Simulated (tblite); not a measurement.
**C₅H₁₄OSi₂: geometry relaxation (part 1 of 4)**

- system: C₅H₁₄OSi₂
- method: GFN2-xTB geometry optimisation, gas phase (tblite 0.8.0)

It belongs to a series of runs on one base structure; here: H on C replaced by CH3.

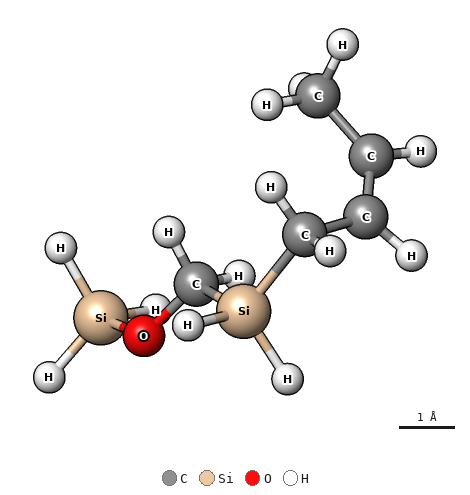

Fig. 1: The starting structure (ball-and-stick view, seen at a tilt). Bond lengths as drawn: C–C 1.36 to 1.50 Å, C–H 1.09 to 1.11 Å, C–O 1.44 Å, C–Si 1.89 Å, H–Si 1.48 to 1.49 Å and O–Si 1.67 Å.

**The input**
```
{"job": {"kind": "relax", "xc": "GFN2-xTB", "basis": "xTB"}, "charge": 0, "multiplicity": 1}
C     -2.403100     1.346500    -0.823100
C     -2.358600     0.881900     0.584900
C     -1.912400    -0.313800     1.053000
C     -1.429600    -1.470200     0.227800
Si     0.428600    -1.773100     0.332400
C      1.351900    -0.268000    -0.355500
O      2.782800    -0.398700    -0.421200
Si     3.687300     0.884300    -0.977800
H     -1.965400     0.643400    -1.531000
H     -1.873200     2.294400    -0.910600
H     -3.455100     1.521400    -1.114800
H     -2.706700     1.599000     1.332000
H     -1.961300    -0.473500     2.138400
H     -1.711600    -1.381800    -0.817900
H     -1.940000    -2.370400     0.602000
H      0.820900    -2.030600     1.749800
H      0.760300    -2.977200    -0.475200
H      0.964900    -0.079500    -1.360400
H      1.100400     0.591400     0.291300
H      3.246300     1.207800    -2.354200
H      3.445000     2.062400    -0.105200
H      5.118300     0.523600    -0.978500
```

The first line tells a small driver script what to run in tblite; the rest is the geometry in Å.

Hardware: 1 CPU thread, shared host.

Command:
```bash
OMP_NUM_THREADS=1 python <driver script> task.json out
```

**Log**
```
step      E/eV     max force
  0    -690.43322    2.043
  1    -690.50579    1.482
  2    -690.54302    0.460
  3    -690.55708    0.391
  4    -690.56903    0.329
  5    -690.57659    0.311
  6    -690.58541    0.288
  7    -690.59553    0.294
  8    -690.60604    0.267
  9    -690.61463    0.231
 10    -690.62240    0.201
 11    -690.62992    0.238
 12    -690.63767    0.247
 13    -690.64397    0.165
 14    -690.64750    0.136
 15    -690.65015    0.125
 16    -690.65390    0.188
 17    -690.65875    0.208
 18    -690.66383    0.172
 19    -690.66819    0.149
 20    -690.67201    0.134
 21    -690.67555    0.174
 22    -690.67858    0.135
 23    -690.68075    0.104
 24    -690.68239    0.092
 25    -690.68397    0.093
 26    -690.68548    0.092
 27    -690.68665    0.068
 28    -690.68755    0.085
 29    -690.68847    0.112
 30    -690.68951    0.099
 31    -690.69055    0.069
 32    -690.69150    0.064
 33    -690.69251    0.093
 34    -690.69389    0.133
 35    -690.69564    0.126
 36    -690.69720    0.080
 37    -690.69821    0.067
 38    -690.69885    0.062
 39    -690.69931    0.049
 40    -690.69970    0.038
 41    -690.70002    0.040
 42    -690.70034    0.050
 43    -690.70076    0.053
 44    -690.70132    0.061
 45    -690.70190    0.053
 46    -690.70235    0.043
 47    -690.70274    0.048
 48    -690.70319    0.053
 49    -690.70379    0.052
 50    -690.70444    0.056
 51    -690.70499    0.045
 52    -690.70543    0.047
 53    -690.70587    0.042
 54    -690.70635    0.047
 55    -690.70681    0.040
 56    -690.70718    0.035
 57    -690.70747    0.036
 58    -690.70773    0.031
 59    -690.70795    0.039
 60    -690.70813    0.025
 61    -690.70824    0.025
 62    -690.70834    0.019
 63    -690.70845    0.026
 64    -690.70856    0.024
 65    -690.70866    0.023
 66    -690.70877    0.027
 67    -690.70889    0.027
 68    -690.70902    0.022
 69    -690.70911    0.017
 70    -690.70916    0.016
 71    -690.70920    0.014
 72    -690.70924    0.014
 73    -690.70929    0.013
 74    -690.70932    0.010
```

**Trajectory as extended XYZ (Å, eV, eV/Å), 37 of the 75 frames kept, from step=0 to step=74**
```
22
Properties=species:S:1:pos:R:3:forces:R:3 step=0 energy=-690.43322
C    -2.4031    1.3465   -0.8231   -0.4100   0.0980  -0.3070
C    -2.3586    0.8819    0.5849    0.6830  -1.5430   1.1520
C    -1.9124   -0.3138    1.0530   -0.7140   1.3840  -0.5440
C    -1.4296   -1.4702    0.2278   -0.6270  -0.0700   0.4080
Si    0.4286   -1.7731    0.3324    0.9160  -0.8500   0.4880
C     1.3519   -0.2680   -0.3555    0.3780   0.2210   0.1880
O     2.7828   -0.3987   -0.4212   -0.1210   0.7720  -0.2690
Si    3.6873    0.8843   -0.9778   -0.2450  -0.3520   0.1860
H    -1.9654    0.6434   -1.5310   -0.0370   0.0120   0.1600
H    -1.8732    2.2944   -0.9106   -0.0240   0.0310  -0.0420
H    -3.4551    1.5214   -1.1148    0.4090  -0.0170   0.0600
H    -2.7067    1.5990    1.3320    0.0730  -0.1330  -0.3130
H    -1.9613   -0.4735    2.1384    0.1420  -0.0390  -0.5800
H    -1.7116   -1.3818   -0.8179   -0.1410   0.1970  -0.0380
H    -1.9400   -2.3704    0.6020    0.1560   0.1680  -0.0810
H     0.8209   -2.0306    1.7498   -0.0890   0.1030  -0.3850
H     0.7603   -2.9772   -0.4752   -0.0740   0.2430   0.1520
H     0.9649   -0.0795   -1.3604    0.0840   0.2830  -0.0170
H     1.1004    0.5914    0.2913    0.0950  -0.0490  -0.3780
H     3.2463    1.2078   -2.3542    0.0470  -0.0240   0.2290
H     3.4450    2.0624   -0.1052    0.0280  -0.2580  -0.1990
H     5.1183    0.5236   -0.9785   -0.5270  -0.1770   0.1310
22
Properties=species:S:1:pos:R:3:forces:R:3 step=2 energy=-690.54302
C    -2.4104    1.3466   -0.8251    0.1420  -0.0490   0.2170
C    -2.3504    0.8686    0.6002    0.0610   0.0480  -0.2300
C    -1.9222   -0.3041    1.0483   -0.0930  -0.1170  -0.1410
C    -1.4425   -1.4684    0.2371    0.1580   0.0580  -0.0300
Si    0.4501   -1.7930    0.3442    0.1190  -0.0530   0.0520
C     1.3604   -0.2639   -0.3519   -0.0160  -0.0810  -0.0410
O     2.7796   -0.3789   -0.4278   -0.0640   0.2290  -0.0450
Si    3.6813    0.8767   -0.9737   -0.0470   0.0830  -0.0370
H    -1.9666    0.6437   -1.5269   -0.0340  -0.0130   0.1050
H    -1.8743    2.2945   -0.9113   -0.0660  -0.0580   0.0040
H    -3.4463    1.5212   -1.1133   -0.0120   0.0180   0.0030
H    -2.7041    1.5943    1.3232    0.0200   0.0140  -0.0490
H    -1.9573   -0.4742    2.1214    0.0980  -0.0630  -0.1640
H    -1.7152   -1.3765   -0.8175   -0.0600   0.1390   0.1420
H    -1.9374   -2.3672    0.6010   -0.0460  -0.0450   0.0620
H     0.8193   -2.0282    1.7411    0.0560   0.0000   0.0420
H     0.7587   -2.9717   -0.4717    0.0160  -0.0250  -0.0030
H     0.9675   -0.0716   -1.3597    0.0760   0.1820   0.1030
H     1.1027    0.5914    0.2815    0.0190   0.1240  -0.1570
H     3.2477    1.2072   -2.3476    0.0330  -0.0050   0.1590
H     3.4458    2.0551   -0.1108    0.0150  -0.1540  -0.1270
H     5.1032    0.5179   -0.9745   -0.3730  -0.2330   0.1360
22
Properties=species:S:1:pos:R:3:forces:R:3 step=4 energy=-690.56903
C    -2.4068    1.3445   -0.8176   -0.0250   0.0510  -0.1350
C    -2.3460    0.8700    0.5945    0.0720  -0.1910   0.0900
C    -1.9284   -0.3099    1.0401   -0.0070   0.1500  -0.1190
C    -1.4372   -1.4673    0.2384    0.1220  -0.1440  -0.0490
Si    0.4613   -1.7998    0.3491   -0.0840   0.1360  -0.0750
C     1.3612   -0.2657   -0.3522   -0.0800   0.0710   0.0070
O     2.7752   -0.3627   -0.4314   -0.0170  -0.0940   0.0570
Si    3.6767    0.8800   -0.9751   -0.0560   0.0870  -0.0510
H    -1.9684    0.6426   -1.5199    0.0240  -0.0670   0.0340
H    -1.8777    2.2921   -0.9110    0.0160   0.0290   0.0070
H    -3.4431    1.5218   -1.1119    0.0110  -0.0020   0.0340
H    -2.7018    1.5930    1.3173    0.0110   0.0300   0.0120
H    -1.9508   -0.4780    2.1080    0.0410  -0.0630   0.0360
H    -1.7195   -1.3671   -0.8102   -0.0040   0.0690   0.0270
H    -1.9382   -2.3674    0.6037    0.0360   0.0270   0.0050
H     0.8226   -2.0278    1.7426    0.0940  -0.0240   0.1460
H     0.7596   -2.9725   -0.4713    0.0430  -0.0890  -0.0350
H     0.9719   -0.0591   -1.3548   -0.0150   0.0900  -0.0240
H     1.1041    0.5982    0.2698   -0.0330   0.0840  -0.0500
H     3.2496    1.2073   -2.3380   -0.0230   0.0590  -0.0600
H     3.4467    2.0458   -0.1188   -0.0160   0.0740   0.0160
H     5.0787    0.5016   -0.9652   -0.1090  -0.2830   0.1270
22
Properties=species:S:1:pos:R:3:forces:R:3 step=6 energy=-690.58541
C    -2.4051    1.3451   -0.8187   -0.0220   0.0020  -0.0660
C    -2.3412    0.8672    0.5921   -0.0290   0.0120   0.0330
C    -1.9294   -0.3132    1.0307    0.1680  -0.0200   0.1160
C    -1.4271   -1.4733    0.2367   -0.0960   0.0230  -0.0100
Si    0.4657   -1.7977    0.3493    0.0160   0.0000   0.0150
C     1.3571   -0.2615   -0.3525   -0.0270   0.1420  -0.0190
O     2.7705   -0.3560   -0.4305   -0.0280  -0.1080   0.0500
Si    3.6687    0.8864   -0.9786   -0.0620  -0.0800   0.0360
H    -1.9680    0.6371   -1.5129    0.0440  -0.0550  -0.0510
H    -1.8787    2.2925   -0.9105    0.0580   0.0530  -0.0150
H    -3.4407    1.5221   -1.1088   -0.0390  -0.0050   0.0050
H    -2.6987    1.5929    1.3131    0.0260  -0.0240   0.0210
H    -1.9431   -0.4849    2.0988    0.0050  -0.0300   0.0500
H    -1.7227   -1.3558   -0.8037    0.0430  -0.0370  -0.0990
H    -1.9364   -2.3664    0.6061    0.0610  -0.0120  -0.0250
H     0.8313   -2.0287    1.7517    0.0480   0.0120  -0.0330
H     0.7630   -2.9782   -0.4726    0.0310   0.0140   0.0320
H     0.9739   -0.0434   -1.3532   -0.0640   0.0130  -0.0990
H     1.1026    0.6096    0.2581   -0.0620   0.0780   0.0580
H     3.2490    1.2119   -2.3361   -0.0590   0.0930  -0.1870
H     3.4460    2.0448   -0.1233   -0.0340   0.1960   0.0860
H     5.0529    0.4689   -0.9491    0.0210  -0.2680   0.1020
22
Properties=species:S:1:pos:R:3:forces:R:3 step=8 energy=-690.60604
C    -2.4027    1.3456   -0.8237    0.0320  -0.0710   0.1030
C    -2.3357    0.8622    0.5903   -0.0480   0.1570  -0.0530
C    -1.9185   -0.3165    1.0253    0.1580  -0.0770   0.2010
C    -1.4188   -1.4791    0.2323   -0.1430   0.1720   0.0110
Si    0.4724   -1.7935    0.3499    0.0900  -0.0710   0.0530
C     1.3478   -0.2456   -0.3550   -0.0410   0.0590  -0.0270
O     2.7609   -0.3549   -0.4253   -0.1000   0.0640  -0.0210
Si    3.6538    0.8902   -0.9811    0.0340  -0.1180   0.0730
H    -1.9642    0.6259   -1.5072    0.0030   0.0580  -0.0850
H    -1.8761    2.2961   -0.9113    0.0290  -0.0520  -0.0400
H    -3.4411    1.5222   -1.1045   -0.0070  -0.0190  -0.0320
H    -2.6925    1.5913    1.3098    0.0380  -0.0720   0.0250
H    -1.9317   -0.4971    2.0918   -0.0020   0.0220   0.0720
H    -1.7234   -1.3438   -0.8024    0.0760  -0.1420  -0.1450
H    -1.9293   -2.3669    0.6075    0.0370  -0.0590  -0.0580
H     0.8474   -2.0289    1.7613   -0.0070   0.0580  -0.2260
H     0.7707   -2.9845   -0.4715    0.0220   0.1430   0.1040
H     0.9716   -0.0208   -1.3584   -0.0640  -0.0600  -0.0690
H     1.0954    0.6322    0.2470   -0.0540   0.0320   0.1070
H     3.2439    1.2257   -2.3469   -0.0140   0.0440  -0.0390
H     3.4426    2.0583   -0.1236   -0.0110   0.0780  -0.0070
H     5.0171    0.4012   -0.9182   -0.0280  -0.1470   0.0510
22
Properties=species:S:1:pos:R:3:forces:R:3 step=10 energy=-690.62240
C    -2.3998    1.3427   -0.8243    0.0250  -0.0470   0.0730
C    -2.3317    0.8603    0.5900    0.0520   0.0050   0.0250
C    -1.9027   -0.3157    1.0302   -0.0430   0.0270   0.0160
C    -1.4189   -1.4761    0.2288    0.0530   0.0310  -0.0060
Si    0.4792   -1.7905    0.3510   -0.0570   0.0800  -0.0480
C     1.3360   -0.2297   -0.3581   -0.0990  -0.0250   0.0030
O     2.7469   -0.3519   -0.4221   -0.1130   0.1570  -0.0550
Si    3.6455    0.8875   -0.9793    0.0650   0.0130   0.0120
H    -1.9611    0.6214   -1.5087   -0.0300   0.1000  -0.0500
H    -1.8720    2.2950   -0.9144   -0.0080  -0.1170  -0.0290
H    -3.4409    1.5206   -1.1031    0.0660  -0.0360  -0.0210
H    -2.6858    1.5868    1.3105    0.0140  -0.0090   0.0550
H    -1.9234   -0.5048    2.0946    0.0240   0.0560   0.0760
H    -1.7183   -1.3444   -0.8105    0.0720  -0.1200  -0.0280
H    -1.9211   -2.3700    0.6040    0.0150   0.0020  -0.0710
H     0.8599   -2.0254    1.7558    0.0070   0.0580  -0.1500
H     0.7786   -2.9810   -0.4646    0.0440   0.1090   0.0620
H     0.9650   -0.0085   -1.3668   -0.0570  -0.0630   0.0270
H     1.0859    0.6506    0.2460   -0.0460  -0.0440   0.0390
H     3.2395    1.2387   -2.3570    0.0640  -0.0330   0.1810
H     3.4395    2.0736   -0.1245    0.0340  -0.1040  -0.1220
H     4.9893    0.3403   -0.8915   -0.0800  -0.0390   0.0130
22
Properties=species:S:1:pos:R:3:forces:R:3 step=12 energy=-690.63767
C    -2.3962    1.3365   -0.8202   -0.0030   0.0110  -0.0480
C    -2.3249    0.8599    0.5931    0.0880  -0.1230   0.1050
C    -1.8914   -0.3143    1.0377   -0.1560   0.0330  -0.1290
C    -1.4172   -1.4709    0.2257    0.1200  -0.1290  -0.0180
Si    0.4805   -1.7821    0.3484   -0.1480   0.1650  -0.1100
C     1.3187   -0.2165   -0.3605   -0.0730   0.0020   0.0070
O     2.7262   -0.3383   -0.4233   -0.0490   0.0620  -0.0170
Si    3.6431    0.8846   -0.9760    0.0270   0.0650  -0.0260
H    -1.9603    0.6249   -1.5150   -0.0100   0.0050  -0.0090
H    -1.8682    2.2858   -0.9194    0.0130  -0.0340   0.0100
H    -3.4359    1.5162   -1.1035    0.0460  -0.0360   0.0190
H    -2.6788    1.5820    1.3157    0.0000   0.0620   0.0590
H    -1.9147   -0.5063    2.1029    0.0470   0.0570   0.0010
H    -1.7076   -1.3554   -0.8207    0.0400  -0.0100   0.0900
H    -1.9124   -2.3724    0.5949   -0.0020   0.0470  -0.0360
H     0.8709   -2.0175    1.7385    0.0480   0.0400   0.0530
H     0.7891   -2.9689   -0.4537    0.0680  -0.0060  -0.0450
H     0.9535   -0.0039   -1.3728   -0.0980  -0.0060   0.0570
H     1.0732    0.6624    0.2493   -0.0870  -0.0570  -0.0330
H     3.2406    1.2476   -2.3529    0.0970  -0.0520   0.1770
H     3.4396    2.0803   -0.1338    0.0680  -0.1080  -0.1010
H     4.9618    0.2857   -0.8683   -0.0360   0.0110  -0.0070
22
Properties=species:S:1:pos:R:3:forces:R:3 step=14 energy=-690.64750
C    -2.3928    1.3318   -0.8178    0.0090   0.0140  -0.0370
C    -2.3169    0.8583    0.5976   -0.0010  -0.0190   0.0120
C    -1.8903   -0.3177    1.0376   -0.0670  -0.0410  -0.0460
C    -1.4110   -1.4725    0.2233   -0.0310  -0.0600   0.0130
Si    0.4771   -1.7701    0.3426    0.0020   0.0010  -0.0040
C     1.3031   -0.2059   -0.3625   -0.0170   0.0450  -0.0210
O     2.7080   -0.3232   -0.4255   -0.0110  -0.0440   0.0210
Si    3.6421    0.8845   -0.9743    0.0200  -0.0490   0.0250
H    -1.9602    0.6265   -1.5191    0.0160  -0.0700   0.0080
H    -1.8646    2.2780   -0.9222    0.0390   0.0450   0.0280
H    -3.4303    1.5112   -1.1023   -0.0210  -0.0210   0.0340
H    -2.6728    1.5810    1.3213    0.0300   0.0270   0.0120
H    -1.9046   -0.5048    2.1054    0.0360   0.0240  -0.0510
H    -1.6985   -1.3620   -0.8227    0.0020   0.0420   0.0330
H    -1.9066   -2.3725    0.5873   -0.0280  -0.0300   0.0170
H     0.8821   -2.0090    1.7286    0.0320   0.0530   0.0600
H     0.8008   -2.9601   -0.4484    0.0570  -0.0050  -0.0710
H     0.9393    0.0017   -1.3740   -0.1300   0.0390   0.0000
H     1.0583    0.6696    0.2483   -0.1220   0.0070  -0.0170
H     3.2470    1.2517   -2.3408    0.0730  -0.0160  -0.0120
H     3.4438    2.0794   -0.1462    0.0750   0.0250   0.0100
H     4.9364    0.2436   -0.8501    0.0370   0.0310  -0.0170
```

Time and hardware: the GFN2-xTB geometry optimisation behind this (22 atoms in its input) took 0.59 s on one thread of Arm Neoverse V2, with a peak memory of 0.18 GiB. The machine was shared with other jobs, which can slow a run.
